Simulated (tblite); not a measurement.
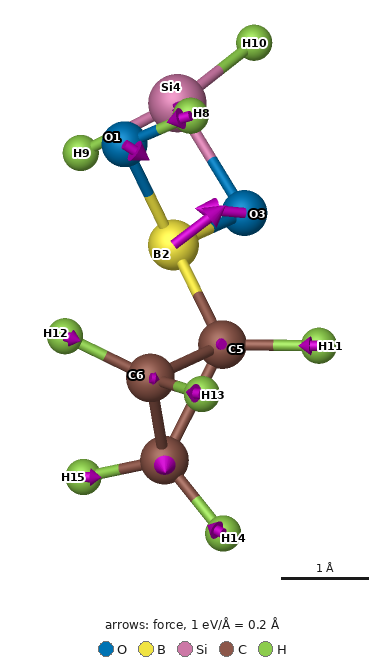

Starting geometry of C3H8BO2Si (multiplicity 2) with the computed forces as purple arrows. A ball-and-stick model, seen from a free direction.

The calculation used tblite, GFN2-xTB geometry optimisation, gas phase. 

Q: What follows when this structure is relaxed?

A: It isn't relaxed: the largest force vector, on the B atom, is 3.81 eV/Å. The final displacements have little in common with the starting forces (cosine between the two patterns 0.24). The energy falls by 1.867 eV in 140 geometry steps. The atom that moves furthest after the best rigid fit is an H atom (2.64 Å). Largest moves by element: H 2.64 Å, O 1.24 Å, Si 0.66 Å, C 0.60 Å, B 0.13 Å. Near-neighbour distances that change, for instance: B–O 1.469 → 1.335 Å, B–O 1.485 → 1.363 Å, O–Si 1.696 → 1.619 Å, C–H 1.125 → 1.084 Å. Bond angles that change, for instance: B–O–Si 108.0° → 146.9°, B–O–H 103.4° → 115.2°, O–Si–H 112.4° → 102.5°. Among other motions, torsion angles change about O–Si by about 50°. The run took 0.7 s on 1 thread of Arm Neoverse V2, with other jobs on the host.
